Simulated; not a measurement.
# Run report: WH₆O, geometry relaxation

WH₆O, computed with RKS PBE/def2-SVP.

The input holds or restrains some coordinates. It belongs to a series of runs on one base structure; here: pulled along the bonds that form and break, towards end A. Figures and captions count atoms from 1; the log counts them from 0 in places.

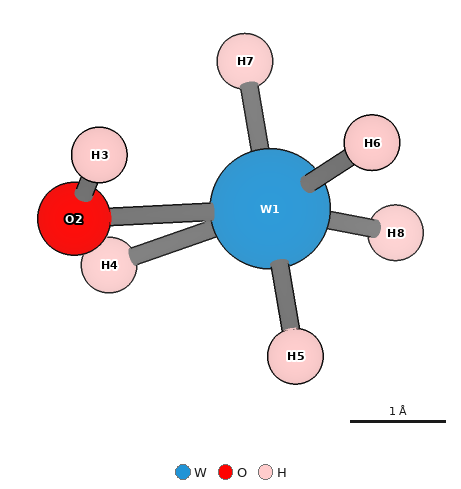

The starting structure (ball-and-stick view, seen at a tilt; atoms are numbered from 1 in the order of the input). Sticks mark near contacts. Bond lengths as drawn: H–O 1.01 Å, H–W 1.72 to 1.92 Å and O–W 2.14 Å.

## The input
```yaml
crystal:
  periodic: [false, false, false]
  atoms:
    - { symbol: W, position_ang: [0.0, 0.0, 0.0] }
    - { symbol: O, position_ang: [0.9539, 0.0, 1.9156] }
    - { symbol: H, position_ang: [0.0444, -0.2814, 2.2528] }
    - { symbol: H, position_ang: [1.7505, 0.0, 0.7888] }
    - { symbol: H, position_ang: [0.0, 1.72, 0.0] }
    - { symbol: H, position_ang: [-1.72, 0.0, 0.0] }
    - { symbol: H, position_ang: [0.0, -1.72, 0.0] }
    - { symbol: H, position_ang: [0.0, 0.0, -1.72] }
basis:
  gaussian: { orbitals: def2-SVP }
hamiltonian:
  xc: pbe
relax:
  f_tol: 0.15
  max_steps: 25
  restrain:
    - { distance: [1, 3], at: 2.21, k: 30.0 }
    - { distance: [0, 1], at: 1.94, k: 30.0 }
    - { distance: [0, 3], at: 1.72, k: 30.0 }
output:
  orbitals: {}
```

Machine: 1 thread of Intel Xeon (Granite Rapids), 32 GiB of memory available, shared host.

Launched with:
```bash
dft run input.yaml --threads 1 --pin off --max-ram 2048MiB --backend cpu --events-out ev --progress --plain --runs-dir out
```

## Output
```
The last accepted step is kept in [file] (removed where the run ends without a failure and the disk answers)
Engine: dft, x86_64-unknown-linux-gnu
Functional definition: PBE
  parameter kappa = 0.804
  parameter beta = 0.06672455060314922
  exchange = pbe_x(kappa = kappa, mu = beta*pi^2/3)
  correlation = pbe_c(beta = beta)
798 factors; their error is unknown
mean field evaluation 1: about -3953.4905 eV, gradient 4.3e1 eV
mean field evaluation 2: about -3937.9178 eV, gradient 8.7e1 eV
mean field evaluation 4: about -3955.6413 eV, gradient 2.4e1 eV
mean field evaluation 8: about -3956.3765 eV, gradient 2.4e1 eV
mean field evaluation 16: about -3958.6940 eV, gradient 5.6e-5 eV
mean field evaluation 32: about -3949.1909 eV, gradient 3.3e1 eV
mean field evaluation 64: about -3958.5415 eV, gradient 9.2e-6 eV
mean field -3958.69398055 eV, -145.4793204859 hartree, gradient 1.0e-5 eV, S^2 0.000000; 8 other end points of the search recorded, 0 dependent functions left out
the calculation of the forces begins
reference -3958.69404064 eV, -145.4793226943 hartree; 14, 14 occupied and 62, 62 virtual orbitals, 798 factors
relax step   1: F+E_penalty+E_count = -3958.69398055 eV  Δ(F+E_penalty+E_count) = +0.000e0 eV  max|allowed force component| = 5.589e0 eV/Å  E_restraint = 11.53472989 eV  max|allowed force component, restraints' pulls added| = 2.277e1 eV/Å  Δτ_max = 0.0000 Å  (275 SCF iters, accepted)
  distance O 1 - H 3 = 1.3799 Å
  distance W 0 - O 1 = 2.1400 Å
  distance W 0 - H 3 = 1.9200 Å
these checks for a lower state are left out or cut short: starts, cluster_reference, orbital_swaps, neighbouring_geometries, increment
798 factors; their error is unknown
mean field -3960.07632075 eV, -145.5301205516 hartree, gradient 5.7e-5 eV, S^2 0.000000; 1 other end points of the search recorded, 0 dependent functions left out
[... from here on the field's lines of each further geometry are left out, up to the last ...]
relax step   2: F+E_penalty+E_count = -3960.07632075 eV  Δ(F+E_penalty+E_count) = -1.382e0 eV  max|allowed force component| = 6.335e0 eV/Å  E_restraint = 4.72435105 eV  max|allowed force component, restraints' pulls added| = 1.605e1 eV/Å  Δτ_max = 0.1949 Å  (84 SCF iters, accepted)
relax step   3: F+E_penalty+E_count = -3961.33569940 eV  Δ(F+E_penalty+E_count) = -1.259e0 eV  max|allowed force component| = 3.652e0 eV/Å  E_restraint = 1.10545853 eV  max|allowed force component, restraints' pulls added| = 8.268e0 eV/Å  Δτ_max = 0.1948 Å  (47 SCF iters, accepted)
relax step   4: F+E_penalty+E_count = -3962.53655415 eV  Δ(F+E_penalty+E_count) = -1.201e0 eV  max|allowed force component| = 1.512e0 eV/Å  E_restraint = 0.11755026 eV  max|allowed force component, restraints' pulls added| = 2.280e0 eV/Å  Δτ_max = 0.1944 Å  (38 SCF iters, accepted)
relax step   5: F+E_penalty+E_count = -3963.64880366 eV  Δ(F+E_penalty+E_count) = -1.112e0 eV  max|allowed force component| = 1.087e0 eV/Å  E_restraint = 0.02808516 eV  max|allowed force component, restraints' pulls added| = 1.895e0 eV/Å  Δτ_max = 0.1946 Å  (36 SCF iters, accepted)
relax step   6: F+E_penalty+E_count = -3964.54359833 eV  Δ(F+E_penalty+E_count) = -8.948e-1 eV  max|allowed force component| = 9.965e-1 eV/Å  E_restraint = 0.02109115 eV  max|allowed force component, restraints' pulls added| = 1.870e0 eV/Å  Δτ_max = 0.1942 Å  (36 SCF iters, accepted)
relax step   7: F+E_penalty+E_count = -3965.26035977 eV  Δ(F+E_penalty+E_count) = -7.168e-1 eV  max|allowed force component| = 1.382e0 eV/Å  E_restraint = 0.00341551 eV  max|allowed force component, restraints' pulls added| = 1.268e0 eV/Å  Δτ_max = 0.1952 Å  (36 SCF iters, accepted)
relax step   8: F+E_penalty+E_count = -3965.65198521 eV  Δ(F+E_penalty+E_count) = -3.916e-1 eV  max|allowed force component| = 1.204e0 eV/Å  E_restraint = 0.00579155 eV  max|allowed force component, restraints' pulls added| = 1.065e0 eV/Å  Δτ_max = 0.1931 Å  (36 SCF iters, accepted)
relax step   9: F+E_penalty+E_count = -3965.83886815 eV  Δ(F+E_penalty+E_count) = -1.869e-1 eV  max|allowed force component| = 8.787e-1 eV/Å  E_restraint = 0.00844038 eV  max|allowed force component, restraints' pulls added| = 6.688e-1 eV/Å  Δτ_max = 0.1986 Å  (36 SCF iters, accepted)
the calculation of the forces begins
reference -3965.87934994 eV, -145.7433779408 hartree; 14, 14 occupied and 62, 62 virtual orbitals, 798 factors
relax step  10: F+E_penalty+E_count = -3965.87929016 eV  Δ(F+E_penalty+E_count) = -4.042e-2 eV  max|allowed force component| = 6.774e-1 eV/Å  E_restraint = 0.01267390 eV  max|allowed force component, restraints' pulls added| = 9.197e-2 eV/Å  Δτ_max = 0.1144 Å  (29 SCF iters, accepted)
  distance O 1 - H 3 = 2.2172 Å
  distance W 0 - O 1 = 1.9215 Å
  distance W 0 - H 3 = 1.6988 Å
798 factors; their error is unknown
mean field evaluation 160: about -3877.0827 eV, gradient 1.9e2 eV
```

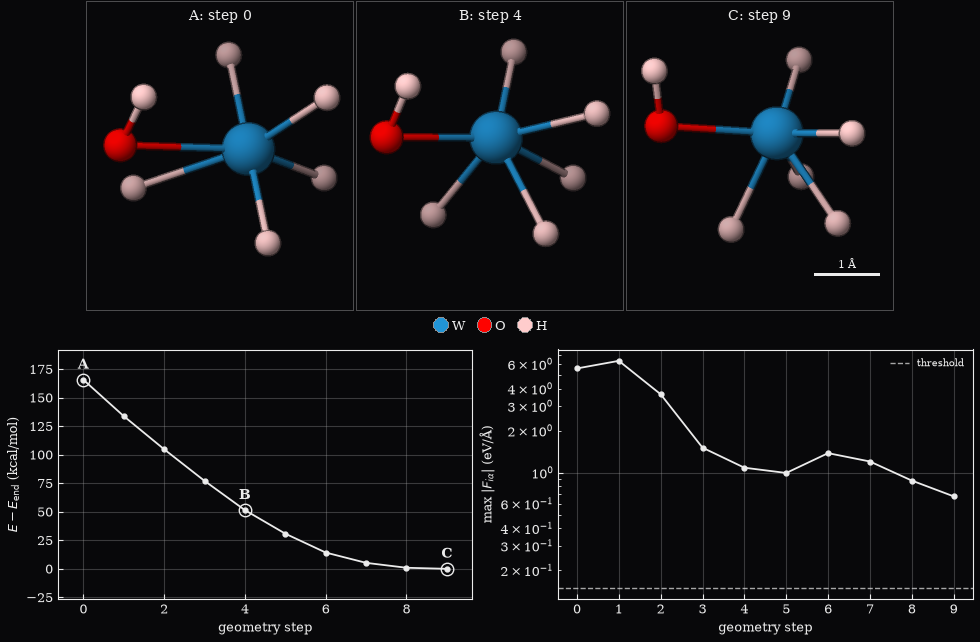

Frames of the restrained relaxation (ball-and-stick view, seen at a tilt) above the curves, on which the letters mark them (the first geometry is step 0 here and step 1 in the log).

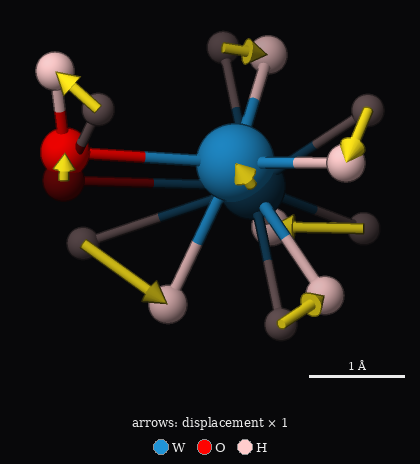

Start (faint) and end (solid) with the displacements as yellow arrows, at true length (ball-and-stick view, seen at a tilt). The two geometries are laid on each other by the best rigid fit. The energy falls by 165.7 kcal/mol in 9 geometry steps. The largest force component goes from 5.6 to 0.68 eV/Å. The largest move after the best rigid fit is that of H4, 1.11 Å. Largest moves by element: H 1.11 Å, W 0.35 Å, O 0.30 Å. Among the contacts that change: W1–H4 1.920 → 1.699 Å, W1–O2 2.140 → 1.921 Å, W1–H5 1.720 → 1.692 Å, O2–H3 1.010 → 0.991 Å. Among the angles that change: H5–W1–H7 180.0° → 119.9°, H4–W1–H8 114.3° → 62.1°, H4–W1–H6 155.7° → 117.2°. (Atoms are counted from 1 in the order of the input.)

```
mean field -3965.87929016 eV, -145.7433757438 hartree, gradient 2.4e-5 eV, S^2 0.000000; 1 other end points of the search recorded, 0 dependent functions left out
the calculation of the forces begins
reference -3965.87934994 eV, -145.7433779408 hartree; 14, 14 occupied and 62, 62 virtual orbitals, 798 factors
Total energy: -3965.87934994 eV, -145.7433779408 hartree
Atom 0 at    -0.079685    -0.153630     0.305175 Å, force     0.677449     0.437709     0.477506 eV/Å
Atom 1 at     0.726158    -0.133172     2.049372 Å, force    -0.318001    -0.110703    -0.296325 eV/Å
Atom 2 at     0.120140    -0.585023     2.689506 Å, force     0.056980     0.009477    -0.064148 eV/Å
Atom 3 at     1.343791     0.753447     0.113334 Å, force    -0.477523    -0.310753    -0.189316 eV/Å
Atom 4 at    -0.137908     1.218944    -0.681783 Å, force     0.067764     0.003272     0.044343 eV/Å
Atom 5 at    -1.566484     0.705920     0.279028 Å, force    -0.040713    -0.050955    -0.033054 eV/Å
Atom 6 at    -0.184797    -1.721677    -0.397916 Å, force     0.019051     0.004698     0.007399 eV/Å
Atom 7 at     0.807583    -0.366211    -1.119515 Å, force     0.014993     0.017254     0.053595 eV/Å
Dipole moment:    -0.325490    -0.271725     0.394054 e Å
```

## Trajectory as extended XYZ (Å, eV, eV/Å), 10 frames, from step=1 to step=10
```
8
Properties=species:S:1:pos:R:3:forces:R:3 step=1 energy=-3958.69398
W     0.0000    0.0000    0.0000    0.6220  -2.9373   5.5886
O     0.9539    0.0000    1.9156   -0.2362   0.1222  -3.0303
H     0.0444   -0.2814    2.2528   -0.1926  -0.6053   0.1517
H     1.7505    0.0000    0.7888    1.0750   1.7574   0.0298
H     0.0000    1.7200    0.0000   -0.9146   1.5066  -0.9082
H    -1.7200    0.0000    0.0000   -0.4674   1.8629  -0.6492
H     0.0000   -1.7200    0.0000   -0.8609  -1.7273  -1.0615
H     0.0000    0.0000   -1.7200    0.9747   0.0207  -0.1209
8
Properties=species:S:1:pos:R:3:forces:R:3 step=2 energy=-3960.07632
W     0.0553   -0.0383    0.1164    0.8651  -2.2477   6.3355
O     0.8687    0.0129    1.9801    0.2905   0.2744  -3.0017
H     0.0015   -0.3035    2.2717   -1.5950  -0.7124   1.1725
H     1.8339    0.0298    0.6151    1.1162   1.8819  -1.8315
H    -0.0145    1.7377   -0.0135   -0.8590   0.1384  -1.3511
H    -1.7200    0.0309   -0.0095   -0.0762   1.6616  -0.6968
H    -0.0136   -1.7506   -0.0160   -0.9869  -1.0876  -1.5575
H     0.0175   -0.0002   -1.7072    1.2453   0.0912   0.9306
8
Properties=species:S:1:pos:R:3:forces:R:3 step=3 energy=-3961.33570
W     0.1033   -0.0653    0.2368   -0.0132  -1.0501   3.6522
O     0.7985    0.0126    2.0507    2.2122   0.8885  -2.3274
H    -0.0446   -0.3166    2.3068   -2.7492  -1.1284   1.7827
H     1.9070    0.0655    0.4382    0.1959   1.4096  -1.6978
H    -0.0289    1.7237   -0.0444   -0.5827  -0.7449  -0.9541
H    -1.7167    0.0563   -0.0217    0.6369   1.1183  -0.6148
H    -0.0327   -1.7598   -0.0507   -0.8575  -0.4610  -1.3033
H     0.0430    0.0022   -1.6783    1.1576  -0.0320   1.4623
8
Properties=species:S:1:pos:R:3:forces:R:3 step=4 energy=-3962.53655
W     0.1231   -0.0920    0.3286   -0.6371  -0.7141   0.9171
O     0.7937    0.0137    2.1145    0.3828   0.0692  -0.6395
H    -0.0893   -0.3373    2.3856   -0.4014  -0.2368   1.1222
H     1.8956    0.1372    0.2579   -0.3864   1.1955  -1.1375
H    -0.0545    1.6600   -0.0877   -0.2337  -1.0715  -0.5758
H    -1.6684    0.1049   -0.0576    0.9070   0.8684  -0.2888
H    -0.0802   -1.7623   -0.1165   -0.5617   0.0727  -0.9102
H     0.1088   -0.0056   -1.5875    0.9305  -0.1834   1.5124
8
Properties=species:S:1:pos:R:3:forces:R:3 step=5 energy=-3963.64880
W     0.0995   -0.1523    0.3614   -0.8566  -0.3392   0.2187
O     0.8119   -0.0024    2.1359   -0.4268  -0.2841  -0.2025
H    -0.0735   -0.3436    2.4748    0.4693   0.0816   0.7111
H     1.7906    0.2648    0.1551   -0.7087   1.0850  -0.7148
H    -0.0745    1.5504   -0.1449    0.1579  -1.0868  -0.4457
H    -1.5969    0.2075   -0.0835    0.6652   0.8134   0.1907
H    -0.1360   -1.7713   -0.2089   -0.1393   0.0434  -0.7502
H     0.2077   -0.0345   -1.4527    0.8390  -0.3133   0.9927
8
Properties=species:S:1:pos:R:3:forces:R:3 step=6 energy=-3964.54360
W     0.0460   -0.2064    0.3714   -0.3408   0.2599   0.0003
O     0.8132   -0.0149    2.1343   -0.9849  -0.5670  -0.1980
H    -0.0469   -0.3541    2.5569    0.8695   0.2462   0.3425
H     1.6554    0.3916    0.0971   -0.9965   0.6363  -0.3163
H    -0.0518    1.4392   -0.2160    0.2057  -0.9506  -0.3869
H    -1.5620    0.3321   -0.0403    0.3294   0.7098   0.5062
H    -0.1432   -1.7844   -0.3120    0.1691  -0.0014  -0.4948
H     0.3181   -0.0846   -1.3542    0.7486  -0.3331   0.5471
8
Properties=species:S:1:pos:R:3:forces:R:3 step=7 energy=-3965.26036
W    -0.0235   -0.2421    0.3601    0.4727   0.6604  -0.0975
O     0.7917   -0.0276    2.1093   -1.3817  -0.8091  -0.1309
H    -0.0106   -0.3730    2.6377    1.0295   0.3425  -0.1002
H     1.5004    0.4871    0.0649   -0.8705   0.1814  -0.0194
H    -0.0335    1.3201   -0.3161   -0.0122  -0.5027  -0.3451
H    -1.5551    0.4909    0.0729    0.1387   0.3990   0.5072
H    -0.1031   -1.7941   -0.4133    0.1386   0.0590  -0.1275
H     0.4627   -0.1428   -1.2784    0.4849  -0.3305   0.3135
8
Properties=species:S:1:pos:R:3:forces:R:3 step=8 energy=-3965.65198
W    -0.0674   -0.2424    0.3305    0.9249   0.9184   0.1560
O     0.7534   -0.0754    2.0739   -1.2039  -0.7150   0.1048
H     0.0170   -0.4065    2.6930    0.8732   0.2703  -0.4487
H     1.3975    0.5810    0.0560   -0.6659  -0.1107   0.1037
H    -0.0595    1.2398   -0.4438   -0.1457  -0.0327  -0.3489
H    -1.5467    0.6249    0.2117    0.0498   0.0158   0.2673
H    -0.0753   -1.7741   -0.4607   -0.0911  -0.0904  -0.0139
H     0.6099   -0.2288   -1.2234    0.2586  -0.2558   0.1797
8
Properties=species:S:1:pos:R:3:forces:R:3 step=9 energy=-3965.83887
W    -0.0644   -0.1992    0.3108    0.8569   0.8636   0.3461
O     0.7483   -0.1282    2.0585   -0.8787  -0.4460  -0.0854
H     0.0553   -0.4908    2.6918    0.5387   0.1677  -0.3423
H     1.3546    0.7140    0.0979   -0.5195  -0.3276  -0.1203
H    -0.1391    1.2192   -0.5993    0.0532  -0.0452  -0.0842
H    -1.5346    0.6848    0.2885   -0.0595  -0.1198   0.0601
H    -0.1554   -1.7421   -0.4468   -0.0226  -0.0696   0.0467
H     0.7641   -0.3391   -1.1643    0.0316  -0.0232   0.1792
8
Properties=species:S:1:pos:R:3:forces:R:3 step=10 energy=-3965.87929
W    -0.0797   -0.1536    0.3052    0.6774   0.4377   0.4775
O     0.7262   -0.1332    2.0494   -0.3180  -0.1107  -0.2963
H     0.1201   -0.5850    2.6895    0.0570   0.0095  -0.0641
H     1.3438    0.7534    0.1133   -0.4775  -0.3108  -0.1893
H    -0.1379    1.2189   -0.6818    0.0678   0.0033   0.0443
H    -1.5665    0.7059    0.2790   -0.0407  -0.0510  -0.0331
H    -0.1848   -1.7217   -0.3979    0.0191   0.0047   0.0074
H     0.8076   -0.3662   -1.1195    0.0150   0.0173   0.0536
```

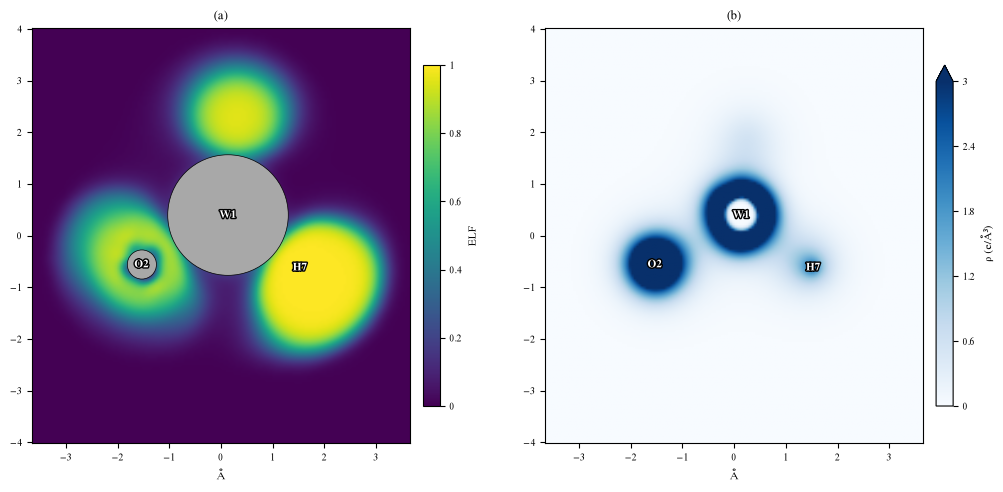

(a) ELF; (b) electron density on the plane of atoms O2, W1 and H7. Grey discs, where drawn, cover atomic cores. The section cuts through W, O and H sites.

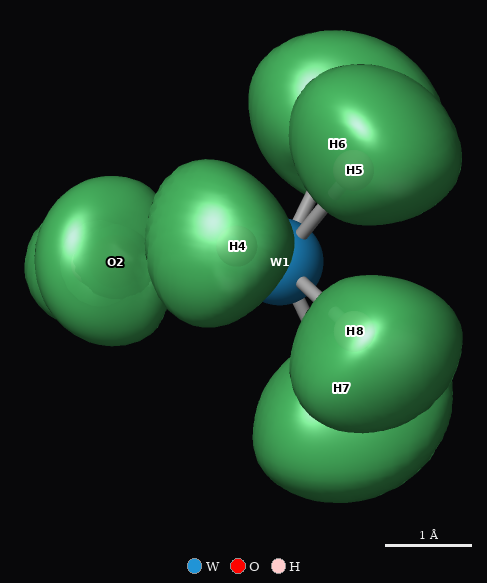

Isosurface of the electron localisation function at 0.75 (green), seen at a tilt. Only the valence region is drawn (cores and ρ < 0.01 e/Å³ removed). Profiles from the grid: W–O (1.92 Å): the ELF peaks at about 0.85 in the valence shell of O, 0.6 Å from its nucleus, and is about 0.30 at the midpoint.

## Summary

| quantity | value |
| --- | --- |
| outcome | converged under the restraints of the input |
| total energy | −3965.8793 eV |
| mean-field energy | −3965.8793 eV |
| largest force (length of the vector) at the end, held atoms and coordinates included | 0.937 eV/Å |
| wall time | 17 s |
| peak memory | 0.16 GiB |
